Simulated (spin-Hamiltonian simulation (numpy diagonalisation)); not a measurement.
# EPR of low-spin Co²⁺ as the crystal turns

Each point is a computed resonance of low-spin Co²⁺ at 9.5 GHz for one direction of the field in the zx plane; larger points absorb more strongly. Spin S = 1/2; g⊥ = 2.5032 and g∥ = 2.0299; A(⁵⁹Co) = 42.5, 89.5 and 282 MHz along x, y and z.

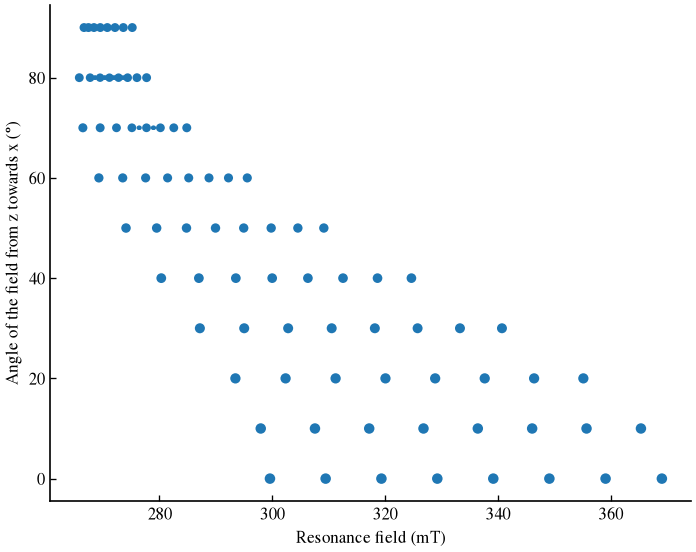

The ⁵⁹Co nucleus, with spin 7/2, splits the resonance into eight; weaker points in between are transitions in which the nuclear spin turns as well. With the field along z the lines run from 299.6 to 369.1 mT, so |A| = g μ_B ΔB/h = 282 MHz for a mean step of 9.93 mT. With the field along x the lines run from 266.6 to 275.2 mT, so |A| = g μ_B ΔB/h = 42.8 MHz for a mean step of 1.22 mT.
